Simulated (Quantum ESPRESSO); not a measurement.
**GeCl2 (invented, fluorite type): deformation potentials from strained cells**

Wanted: volume and shear deformation potentials of GeCl2 (invented, fluorite type), with elastic constants from the same runs. The cell was relaxed beforehand at this level; its volume lies 15.2 % over that of the starting entry.

Method: DFT LDA, scalar-relativistic, plane waves, PseudoDojo norm-conserving pseudopotentials, in Quantum ESPRESSO 7.5.

## (1) Set-up

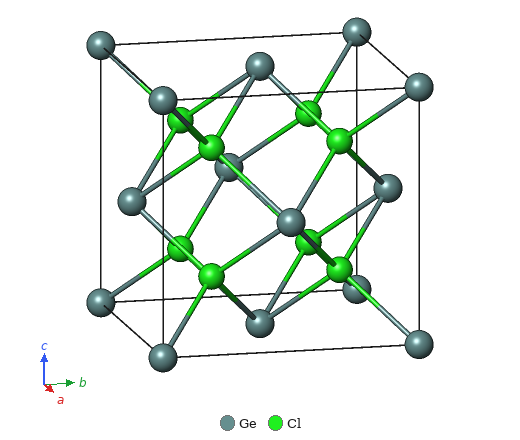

Start, viewed slightly off an axis; germanium teal, chlorine green. This picture shows the conventional cell, with its axes. Some periodic images of atoms are drawn too.

## (2) Ground state

The self-consistent density of the unstrained cell, on which its band runs build.

The input, scf.in:

```
&control
   calculation = 'scf'
   prefix = 'x'
   outdir = './tmp'
   pseudo_dir = './pseudo'
   tprnfor = .true.
   tstress = .true.
/
&system
   ibrav = 0
   nat = 3
   ntyp = 2
   ecutwfc = 78.0
   occupations = 'fixed'
   nbnd = 16
/
&electrons
   conv_thr = 1.0d-12
   mixing_beta = 0.7
   electron_maxstep = 100
/
ATOMIC_SPECIES
 Ge     72.6300  Ge.upf
 Cl     35.4500  Cl.upf
CELL_PARAMETERS angstrom
     0.000000000    3.197587237    3.197587237
     3.197587237    0.000000000    3.197587237
     3.197587237    3.197587237    0.000000000
ATOMIC_POSITIONS crystal
 Ge     0.000000000   0.000000000   0.000000000
 Cl     0.250000000   0.250000000   0.250000000
 Cl     0.750000000   0.750000000   0.750000000
K_POINTS automatic
 8 8 8 0 0 0
```

Command:

```sh
$ OMP_NUM_THREADS=1 mpirun -n 4 pw.x -nk 4 -in scf.in > scf.out
```

The program printed:

```text
Program PWSCF v.7.5

     This program is part of the open-source Quantum ESPRESSO suite
     for quantum simulation of materials; please cite
         "P. Giannozzi et al., J. Phys.:Condens. Matter 21 395502 (2009);
         "P. Giannozzi et al., J. Phys.:Condens. Matter 29 465901 (2017);
         "P. Giannozzi et al., J. Chem. Phys. 152 154105 (2020);
     in publications or presentations arising from this work. More details at

     Message from routine setup:
[...]
Total force =     0.000000     Total SCF correction =     0.000000

     Computing stress (Cartesian axis) and pressure

          total   stress  (Ry/bohr**3)                   (kbar)     P=        4.49
   0.00003050   0.00000000   0.00000000            4.49        0.00        0.00
   0.00000000   0.00003050   0.00000000            0.00        4.49        0.00
   0.00000000   0.00000000   0.00003050            0.00        0.00        4.49

     Writing all to output data dir ./tmp/x.save/ :
     XML data file, charge density, pseudopotentials, collected wavefunctions

   JOB DONE.
[key lines of the parts left out:]
!    total energy              =    -244.21331291 Ry
convergence has been achieved in  12 iterations
```

The job ended after 19 s (4 MPI ranks of Arm Neoverse V1, shared host; peak memory 0.09 GiB).

This step gave:

| Property | Result |
| --- | --- |
| free energy | -3322.6914 eV |
| energy per atom | -1107.5638 eV |
| volume per atom | 21.80 Å³ |
| pressure | 0.449 GPa |
| gap on the ground-state mesh | 2.259 eV |

At this level the gap is 2.26 eV on the k-mesh of the self-consistent run, which can miss the band edges.

## (3) Curvature at the band edges

The curvature is taken from levels at small steps around each extremum, in 13 directions and at two step lengths.

The input, bands.in:

```
&control
  verbosity = 'high'
   calculation = 'bands'
   prefix = 'x'
   outdir = './tmp'
   pseudo_dir = './pseudo'
/
&system
  nbnd = 23
   ibrav = 0
   nat = 3
   ntyp = 2
   ecutwfc = 78.0
   occupations = 'fixed'
/
&electrons
  diago_full_acc = .true.
  diago_thr_init = 1.0d-9
   conv_thr = 1.0d-12
   mixing_beta = 0.7
   electron_maxstep = 100
/
ATOMIC_SPECIES
 Ge     72.6300  Ge.upf
 Cl     35.4500  Cl.upf
CELL_PARAMETERS angstrom
     0.000000000    3.197587237    3.197587237
     3.197587237    0.000000000    3.197587237
     3.197587237    3.197587237    0.000000000
ATOMIC_POSITIONS crystal
 Ge     0.000000000   0.000000000   0.000000000
 Cl     0.250000000   0.250000000   0.250000000
 Cl     0.750000000   0.750000000   0.750000000
K_POINTS crystal
 159
   0.000000000  0.210418372  0.210418372 1
   0.000000000  0.230774844  0.230774844 1
   0.020356473  0.210418372  0.230774844 1
   0.020356473  0.230774844  0.210418372 1
   0.014394200  0.224812572  0.239206771 1
  -0.014394200  0.224812572  0.210418372 1
   0.014394200  0.239206771  0.224812572 1
  -0.014394200  0.210418372  0.224812572 1
      [... 151 more points cut here ...]
```

Command:

```sh
$ OMP_NUM_THREADS=1 mpirun -n 4 pw.x -nk 4 -in bands.in > bands.out
```

The program printed:

```text
[banner, memory and clock lines left out]
Program PWSCF v.7.5

     Atomic positions and unit cell read from directory:
     ./tmp/x.save/

     Message from routine setup:
     using ibrav=0 with symmetry is DISCOURAGED, use correct ibrav instead

     G-vector sticks info

     bravais-lattice index     =            0
     lattice parameter (alat)  =       8.5455  a.u.
     unit-cell volume          =     441.2592 (a.u.)^3
     number of atoms/cell      =            3
     number of atomic types    =            2
     number of electrons       =        28.00
[...]
k = 0.2976 0.0288 0.0000 (  5104 PWs)   bands (ev):

[...]
8.7513  13.3624  13.7294  14.6250  17.1586  17.1864  18.4393

          k = 0.2976 0.0000 0.0288 (  5104 PWs)   bands (ev):

[...]
8.7513  13.3624  13.7294  14.6250  17.1586  17.1864  18.4393

     [... levels at further points cut ...]
          k =-0.6739-0.0332-0.0332 (  5139 PWs)   bands (ev):

   -19.0226 -19.0199 -19.0186 -19.0169 -19.0169  -9.2143  -8.5401  -2.8777
     0.5972   0.6052   3.6127   4.3135   4.3459   4.7440   8.0016  10.4087
    10.4347  12.3496  14.8626  15.0559  17.1606  17.1713  17.7091

     XML data file, pseudopotentials, collected wavefunctions
```

Elapsed: 73 s, on 4 MPI ranks; peak memory 0.08 GiB.

This step gave:

```
gap                             : 2.234 eV
least direct gap at the extrema : 3.184 eV
```

Principal masses from central differences at 0.008 and 0.03 1/Å; none where several bands meet, where no mass tensor could be fitted or where the gap at the point is too small for a parabola; 0.04 and 0.08 1/Å away from Γ, extrapolated to zero step, since the plane-wave count jumps with k. Band extrema:

```
      band     point  k1      k2      k3  valleys in the zone  degeneracy  E - E_VBM (eV)  direct gap there (eV)  m1 (m_e)  m2 (m_e)  m3 (m_e)  DOS mass of one valley (m_e)  conductivity mass (m_e)  non-parabolicity (1/eV)
conduction  Γ-X 0.42   0  0.2104  0.2104                    6           1           2.234                  3.514     0.335     0.335     0.926                          0.47                    0.426                        -
   valence         L   0       0    -0.5                    4           1               0                  4.215     0.888     0.888      1.43                          1.04                     1.02                        -
   valence         X   0    -0.5    -0.5                    3           1          -0.342                  3.184     0.404      3.63      3.63                          1.75                    0.991                        -
```

The refined gap is 2.234 eV, 25 meV under the value on the ground-state mesh, which misses an extremum.

## (4) Ground state of the strained cell: uniform, +1 %

Uniform scaling of the cell gives the volume potentials and the stiffness against it.

The cell differs from the one that the last finished run ended in (a 4.522 → 4.567 Å, b 4.522 → 4.567 Å, c 4.522 → 4.567 Å).

scf.in: that of step 2 with these lines changed.

```diff
@@ -17,3 +17,3 @@
 &electrons
-   conv_thr = 1.0d-12
+   conv_thr = 1.0d-10
    mixing_beta = 0.7
@@ -25,5 +25,5 @@
 CELL_PARAMETERS angstrom
-     0.000000000    3.197587237    3.197587237
-     3.197587237    0.000000000    3.197587237
-     3.197587237    3.197587237    0.000000000
+     0.000000000    3.229563109    3.229563109
+     3.229563109    0.000000000    3.229563109
+     3.229563109    3.229563109    0.000000000
 ATOMIC_POSITIONS crystal
@@ -33,2 +33,2 @@
 K_POINTS automatic
- 8 8 8 0 0 0
+ 6 6 6 0 0 0
```

Command:

```sh
$ OMP_NUM_THREADS=1 mpirun -n 4 pw.x -nk 4 -in scf.in > scf.out
```

The program printed:

```text
[banner, memory and clock lines left out]
Program PWSCF v.7.5

     Message from routine setup:
     using ibrav=0 with symmetry is DISCOURAGED, use correct ibrav instead

     G-vector sticks info

     bravais-lattice index     =            0
     lattice parameter (alat)  =       8.6309  a.u.
     unit-cell volume          =     454.6298 (a.u.)^3
     number of atoms/cell      =            3
     number of atomic types    =            2
     number of electrons       =        28.00
[...]
atom    3 type  2   force =     0.00000000    0.00000000   -0.00000000

     Total force =     0.000000     Total SCF correction =     0.000000

     Computing stress (Cartesian axis) and pressure

          total   stress  (Ry/bohr**3)                   (kbar)     P=      -11.74
  -0.00007982  -0.00000000  -0.00000000          -11.74       -0.00       -0.00
  -0.00000000  -0.00007982  -0.00000000           -0.00      -11.74       -0.00
  -0.00000000  -0.00000000  -0.00007982           -0.00       -0.00      -11.74

     XML data file, charge density, pseudopotentials, collected wavefunctions
[key lines of the parts left out:]
!    total energy              =    -244.21296988 Ry
convergence has been achieved in  10 iterations
```

Wall time 8.7 s (4 MPI ranks); peak memory 0.25 GiB; 34 s of CPU time.

The run ends at a pressure of -1.17 GPa.

## (5) Strained cell: uniform, +1 %

The levels at the band extrema in this cell.

The input, bands.in:

```
&control
  verbosity = 'high'
   calculation = 'bands'
   prefix = 'x'
   outdir = './tmp'
   pseudo_dir = './pseudo'
/
&system
  nbnd = 20
   ibrav = 0
   nat = 3
   ntyp = 2
   ecutwfc = 78.0
   occupations = 'fixed'
/
&electrons
  diago_full_acc = .true.
  diago_thr_init = 1.0d-9
   conv_thr = 1.0d-10
   mixing_beta = 0.7
   electron_maxstep = 100
/
ATOMIC_SPECIES
 Ge     72.6300  Ge.upf
 Cl     35.4500  Cl.upf
CELL_PARAMETERS angstrom
     0.000000000    3.229563109    3.229563109
     3.229563109    0.000000000    3.229563109
     3.229563109    3.229563109    0.000000000
ATOMIC_POSITIONS crystal
 Ge     0.000000000   0.000000000   0.000000000
 Cl     0.250000000   0.250000000   0.250000000
 Cl     0.750000000   0.750000000   0.750000000
K_POINTS crystal
 7
   0.000000000  0.210418372  0.210418372 1
   0.210418372  0.000000000  0.210418372 1
   0.210418372  0.210418372  0.000000000 1
   0.000000000  0.500000000  0.000000000 1
   0.500000000  0.000000000  0.000000000 1
   0.000000000  0.000000000  0.500000000 1
   0.500000000  0.500000000  0.500000000 1
```

Command:

```sh
$ OMP_NUM_THREADS=1 mpirun -n 4 pw.x -nk 4 -in bands.in > bands.out
```

The program printed:

```text
[banner, memory and clock lines left out]
Program PWSCF v.7.5

     Atomic positions and unit cell read from directory:
     ./tmp/x.save/

     Message from routine setup:
     using ibrav=0 with symmetry is DISCOURAGED, use correct ibrav instead

     G-vector sticks info

     bravais-lattice index     =            0
     lattice parameter (alat)  =       8.6309  a.u.
     unit-cell volume          =     454.6298 (a.u.)^3
     number of atoms/cell      =            3
     number of atomic types    =            2
     number of electrons       =        28.00
[...]
8.3245  13.0389  13.3238  14.1649

          k = 0.0000-0.0000 0.2976 (  5289 PWs)   bands (ev):

[...]
8.3245  13.0389  13.3238  14.1649

          k = 0.3536-0.3536 0.3536 (  5252 PWs)   bands (ev):

[...]
9.5669  13.1008  14.0921  14.0921

     [... levels at further points cut ...]
          k = 0.3536 0.3536 0.3536 (  5252 PWs)   bands (ev):

   -19.4497 -19.4495 -19.4495 -19.4471 -19.4471  -9.3042  -9.2423  -2.2323
     1.6840   1.6840   1.6858   2.4272   2.4272   4.6623   8.8667   8.8667
     9.5669  13.1008  14.0921  14.0921

     XML data file, pseudopotentials, collected wavefunctions
```

Wall time 3.1 s (4 MPI ranks); peak memory 0.25 GiB.

From the highest filled level of the list; bands 1 to 14 are filled. Levels at the listed points:

```csv
k1,k2,k3,band 12 (eV),band 13 (eV),band 14 (eV),band 15 (eV),band 16 (eV),band 17 (eV)
0,0.2104,0.2104,-1.341,-1.16,-1.16,2.311,3.662,3.662
0.2104,0,0.2104,-1.341,-1.16,-1.16,2.311,3.662,3.662
0.2104,0.2104,0,-1.341,-1.16,-1.16,2.311,3.662,3.662
0,0.5,0,-2.235,-2.235,0,4.205,4.205,4.905
0.5,0,0,-2.235,-2.235,0,4.205,4.205,4.905
0,0,0.5,-2.235,-2.235,0,4.205,4.205,4.905
0.5,0.5,0.5,-2.235,-2.235,0,4.205,4.205,4.905
```

## (6) Ground state of the strained cell: uniform, -1 %

The opposite sign, so that central differences cancel the even orders.

The cell differs from the one that the last finished run ended in (a 4.567 → 4.477 Å, b 4.567 → 4.477 Å, c 4.567 → 4.477 Å).

scf.in: that of step 4 with these lines changed.

```diff
@@ -25,5 +25,5 @@
 CELL_PARAMETERS angstrom
-     0.000000000    3.229563109    3.229563109
-     3.229563109    0.000000000    3.229563109
-     3.229563109    3.229563109    0.000000000
+     0.000000000    3.165611365    3.165611365
+     3.165611365    0.000000000    3.165611365
+     3.165611365    3.165611365    0.000000000
 ATOMIC_POSITIONS crystal
```

Command:

```sh
$ OMP_NUM_THREADS=1 mpirun -n 4 pw.x -nk 4 -in scf.in > scf.out
```

The program printed:

```text
[banner, memory and clock lines left out]
Program PWSCF v.7.5

     Message from routine setup:
     using ibrav=0 with symmetry is DISCOURAGED, use correct ibrav instead

     G-vector sticks info

     bravais-lattice index     =            0
     lattice parameter (alat)  =       8.4600  a.u.
     unit-cell volume          =     428.1534 (a.u.)^3
     number of atoms/cell      =            3
     number of atomic types    =            2
     number of electrons       =        28.00
[...]
atom    3 type  2   force =    -0.00000000    0.00000000    0.00000000

     Total force =     0.000000     Total SCF correction =     0.000000

     Computing stress (Cartesian axis) and pressure

          total   stress  (Ry/bohr**3)                   (kbar)     P=       23.02
   0.00015648  -0.00000000  -0.00000000           23.02       -0.00       -0.00
  -0.00000000   0.00015648  -0.00000000           -0.00       23.02       -0.00
  -0.00000000  -0.00000000   0.00015648           -0.00       -0.00       23.02

     XML data file, charge density, pseudopotentials, collected wavefunctions
[key lines of the parts left out:]
!    total energy              =    -244.21209491 Ry
convergence has been achieved in  11 iterations
```

It took 8.1 s on 4 MPI ranks; peak memory 0.25 GiB; 32 s of CPU time.

The run ends at a pressure of 2.30 GPa.

## (7) Strained cell: uniform, -1 %

bands.in: that of step 5 with these lines changed.

```diff
@@ -26,5 +26,5 @@
 CELL_PARAMETERS angstrom
-     0.000000000    3.229563109    3.229563109
-     3.229563109    0.000000000    3.229563109
-     3.229563109    3.229563109    0.000000000
+     0.000000000    3.165611365    3.165611365
+     3.165611365    0.000000000    3.165611365
+     3.165611365    3.165611365    0.000000000
 ATOMIC_POSITIONS crystal
```

Command:

```sh
$ OMP_NUM_THREADS=1 mpirun -n 4 pw.x -nk 4 -in bands.in > bands.out
```

The program printed:

```text
[banner, memory and clock lines left out]
Program PWSCF v.7.5

     Atomic positions and unit cell read from directory:
     ./tmp/x.save/

     Message from routine setup:
     using ibrav=0 with symmetry is DISCOURAGED, use correct ibrav instead

     G-vector sticks info

     bravais-lattice index     =            0
     lattice parameter (alat)  =       8.4600  a.u.
     unit-cell volume          =     428.1534 (a.u.)^3
     number of atoms/cell      =            3
     number of atomic types    =            2
     number of electrons       =        28.00
[...]
9.1731  13.6735  14.1433  15.1001

          k = 0.0000-0.0000 0.2976 (  4977 PWs)   bands (ev):

[...]
9.1731  13.6735  14.1433  15.1001

          k = 0.3536-0.3536 0.3536 (  4988 PWs)   bands (ev):

[...]
10.6869  13.8330  14.8473  14.8473

     [... levels at further points cut ...]
          k = 0.3536 0.3536 0.3536 (  4988 PWs)   bands (ev):

   -18.5806 -18.5784 -18.5784 -18.5763 -18.5763  -8.7824  -8.7095  -1.5596
     2.1881   2.1881   2.2289   2.9820   2.9820   5.5807   9.7997   9.7997
    10.6869  13.8330  14.8473  14.8473

     XML data file, pseudopotentials, collected wavefunctions
```

The job ended after 2.7 s (4 MPI ranks; peak memory 0.25 GiB).

From the highest filled level of the list; bands 1 to 14 are filled. Levels at the listed points:

```csv
k1,k2,k3,band 12 (eV),band 13 (eV),band 14 (eV),band 15 (eV),band 16 (eV),band 17 (eV)
0,0.2104,0.2104,-1.491,-1.407,-1.407,2.147,3.592,3.592
0.2104,0,0.2104,-1.491,-1.407,-1.407,2.147,3.592,3.592
0.2104,0.2104,0,-1.491,-1.407,-1.407,2.147,3.592,3.592
0,0.5,0,-2.599,-2.599,0,4.219,4.219,5.106
0.5,0,0,-2.599,-2.599,0,4.219,4.219,5.106
0,0,0.5,-2.599,-2.599,0,4.219,4.219,5.106
0.5,0.5,0.5,-2.599,-2.599,0,4.219,4.219,5.106
```

## (8) Ground state of the strained cell: along z, +1 %

A stretch along z lowers the symmetry: it can split degenerate edges and shift valleys on the z axis against those on x and y.

The cell differs from the one that the last finished run ended in (a 4.477 → 4.545 Å, b 4.477 → 4.545 Å, c 4.477 → 4.522 Å, γ 60.0 → 59.7°).

scf.in: that of step 6 with these lines changed.

```diff
@@ -25,5 +25,5 @@
 CELL_PARAMETERS angstrom
-     0.000000000    3.165611365    3.165611365
-     3.165611365    0.000000000    3.165611365
-     3.165611365    3.165611365    0.000000000
+     0.000000000    3.197587237    3.229563109
+     3.197587237    0.000000000    3.229563109
+     3.197587237    3.197587237    0.000000000
 ATOMIC_POSITIONS crystal
```

Command:

```sh
$ OMP_NUM_THREADS=1 mpirun -n 4 pw.x -nk 4 -in scf.in > scf.out
```

The program printed:

```text
[banner, memory and clock lines left out]
Program PWSCF v.7.5

     Message from routine setup:
     using ibrav=0 with symmetry is DISCOURAGED, use correct ibrav instead

     G-vector sticks info

     bravais-lattice index     =            0
     lattice parameter (alat)  =       8.5883  a.u.
     unit-cell volume          =     445.6718 (a.u.)^3
     number of atoms/cell      =            3
     number of atomic types    =            2
     number of electrons       =        28.00
[...]
atom    3 type  2   force =     0.00000000   -0.00000000    0.00000000

     Total force =     0.000000     Total SCF correction =     0.000000

     Computing stress (Cartesian axis) and pressure

          total   stress  (Ry/bohr**3)                   (kbar)     P=       -1.13
   0.00001214   0.00000000  -0.00000000            1.79        0.00       -0.00
   0.00000000   0.00001214  -0.00000000            0.00        1.79       -0.00
  -0.00000000  -0.00000000  -0.00004727           -0.00       -0.00       -6.95

     XML data file, charge density, pseudopotentials, collected wavefunctions
[key lines of the parts left out:]
!    total energy              =    -244.21327366 Ry
convergence has been achieved in  10 iterations
```

Run time: 16 s. Hardware: 4 MPI ranks; peak memory 0.25 GiB; 65 s of CPU time.

The run ends at a pressure of -0.11 GPa.

(Continued in part 2 of 3.)

[Launcher and loader lines and one remark on files are left out of these logs.]

[Logs are printed without paths, hosts, clocks, repeated set-up lines and the standing remarks that a program may print on its own settings, such as how far it seeks lower states.]

[Hosts, paths, dates, database ids (printed as entryN), source tags and the programs' standing remarks are cut or masked in the printed files.]
